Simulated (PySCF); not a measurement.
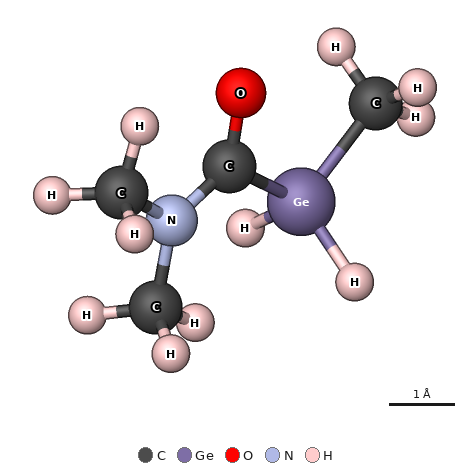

*The structure (ball-and-stick view, seen at a tilt). Sticks mark near contacts.*

Bond lengths as drawn: C–Ge 1.96 to 2.01 Å, C–H 1.09 Å, C–N 1.34 to 1.45 Å, C–O 1.22 Å and Ge–H 1.52 Å.

# Run report: C4H11GeNO, NMR shielding calculation

System: C4H11GeNO.
Method: GIAO wB97X/pcSseg-0 NMR shielding, non-relativistic, gas phase (PySCF 2.14.0).

The geometry comes from this level: GFN2-xTB. It belongs to a series of runs on one base structure; here: wB97X/pcSseg-0; aux def2-universal-jkfit. Figures and captions count atoms from 1; the log counts them from 0 in places.

### Input
```
{"job": {"kind": "nmr", "xc": "wB97X", "basis": "pcSseg-0", "pop": true, "scf": {"aux": "def2-universal-jkfit"}}, "charge": 0, "multiplicity": 1}
C      3.207058     0.031219    -0.099653
Ge     1.456644    -0.848579    -0.158774
C      0.063036     0.588686    -0.332459
O      0.475524     1.735829    -0.384442
N     -1.247788     0.298180    -0.391494
C     -1.792645    -1.029412    -0.328700
C     -2.219920     1.362603    -0.513765
H      3.257147     0.701382     0.755009
H      3.351743     0.628892    -0.996172
H      4.018353    -0.688976    -0.025839
H      1.236076    -1.704876     1.074749
H      1.389753    -1.843142    -1.303011
H     -2.382095    -1.237677    -1.226455
H     -2.446345    -1.129709     0.543106
H     -0.993007    -1.764911    -0.254798
H     -2.896607     1.359090     0.343874
H     -2.803684     1.239705    -1.428966
H     -1.682000     2.308013    -0.548623
```

The first line tells a small driver script what to run in PySCF; the rest is the geometry in Å.

Run on 1 CPU thread, shared host.

Run as:
```bash
OMP_NUM_THREADS=1 python <driver script> task.json out
```

### The program's output
```
final grid: 139168 points
cycle   1  E = -2362.7897145560  dE = -5.384e-02  |g| = 8.716e-01  |ddm| = 4.077e+00
cycle   2  E = -2362.5711456952  dE =  2.186e-01  |g| = 1.449e+00  |ddm| = 3.066e+00
cycle   3  E = -2362.9609216955  dE = -3.898e-01  |g| = 5.611e-02  |ddm| = 1.958e+00
cycle   4  E = -2362.9617265728  dE = -8.049e-04  |g| = 4.097e-02  |ddm| = 1.194e-01
cycle   5  E = -2362.9620773495  dE = -3.508e-04  |g| = 8.151e-03  |ddm| = 4.393e-02
cycle   6  E = -2362.9621055774  dE = -2.823e-05  |g| = 3.674e-03  |ddm| = 2.586e-02
cycle   7  E = -2362.9621112476  dE = -5.670e-06  |g| = 1.085e-03  |ddm| = 1.260e-02
cycle   8  E = -2362.9621119355  dE = -6.879e-07  |g| = 3.962e-04  |ddm| = 4.378e-03
cycle   9  E = -2362.9621120082  dE = -7.280e-08  |g| = 8.313e-05  |ddm| = 1.654e-03
cycle  10  E = -2362.9621120105  dE = -2.247e-09  |g| = 2.266e-05  |ddm| = 2.473e-04
cycle  11  E = -2362.9621120106  dE = -1.314e-10  |g| = 1.382e-05  |ddm| = 5.709e-05
converged SCF energy = -2362.9621120106

GIAO shielding tensors (ppm)
atom      isotropic    diamagn.    paramagn.     s11        s22        s33       span
  0 C      206.101     255.556     -49.456    201.250    203.841    213.211     11.961
  1 Ge    1736.485    2741.861   -1005.376   1570.556   1730.258   1908.641    338.085
  2 C        7.270     251.404    -244.134    -75.675     14.028     83.457    159.132
  3 O     -193.478     398.125    -591.603   -649.241   -257.167    325.974    975.214
  4 N      153.689     338.367    -184.678     16.191    193.174    251.703    235.512
  5 C      157.498     245.654     -88.156    136.544    142.065    193.886     57.342
  6 C      164.842     243.149     -78.306    136.688    159.815    198.024     61.336
  7 H       32.865      30.584       2.281     27.363     30.311     40.921     13.558
  8 H       32.841      30.455       2.386     27.304     30.357     40.862     13.558
  9 H       33.502      30.144       3.357     27.943     29.788     42.774     14.831
 10 H       28.371      29.915      -1.545     20.946     24.963     39.204     18.258
 11 H       28.374      29.951      -1.577     20.958     24.932     39.231     18.273
 12 H       30.373      30.894      -0.521     25.913     27.942     37.265     11.352
 13 H       30.375      30.632      -0.257     25.988     27.868     37.269     11.281
 14 H       30.337      30.360      -0.023     24.210     33.159     33.642      9.432
 15 H       31.136      29.605       1.531     25.918     28.873     38.616     12.698
 16 H       31.134      29.793       1.341     25.910     28.880     38.611     12.700
 17 H       28.510      29.776      -1.267     22.166     29.052     34.311     12.145
```

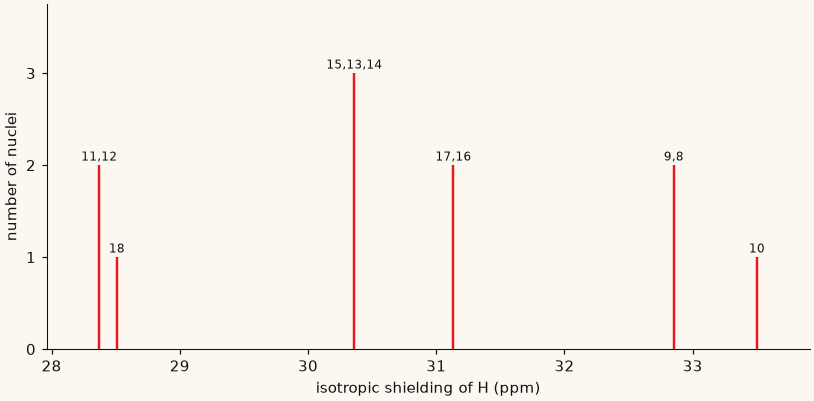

*Isotropic shieldings of the hydrogen nuclei in this fixed geometry, labelled by atom number; shielding grows to the right, so chemical shift grows to the left.*

The least shielded is H11 (28.4 ppm), the most shielded H10 (33.5 ppm).

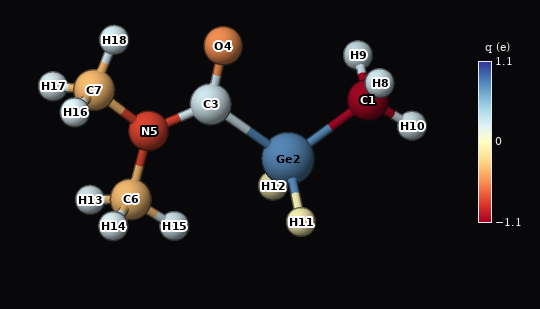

*Mulliken charges, as the colour of each atom (ball-and-stick view, seen at an oblique angle; atoms are numbered from 1 in the order of the input; Mulliken charges depend strongly on the basis).*

By element: C −1.06 to +0.25, Ge +0.77, O −0.53, N −0.79 and H −0.04 to +0.26 e.

### Summary

| quantity | value |
| --- | --- |
| outcome | converged |
| total energy | −2362.962112 hartree |
| HOMO | −9.03 eV |
| LUMO | 2.61 eV |
| dipole moment | 3.37 D |
| isotropic shielding, C | 7.3 to 206.1 ppm |
| isotropic shielding, Ge | 1736.5 ppm |
| isotropic shielding, O | −193.5 ppm |
| isotropic shielding, N | 153.7 ppm |
| isotropic shielding, H | 28.4 to 33.5 ppm |
| wall time | 17 s |
| peak memory | 0.62 GiB |

Settings chosen away from the usual ones: wB97X/pcSseg-0; aux def2-universal-jkfit. Spin–orbit coupling is left out, which matters for the heavy atoms.

Hardware: one thread of Arm Neoverse V2. The machine was shared with other jobs.
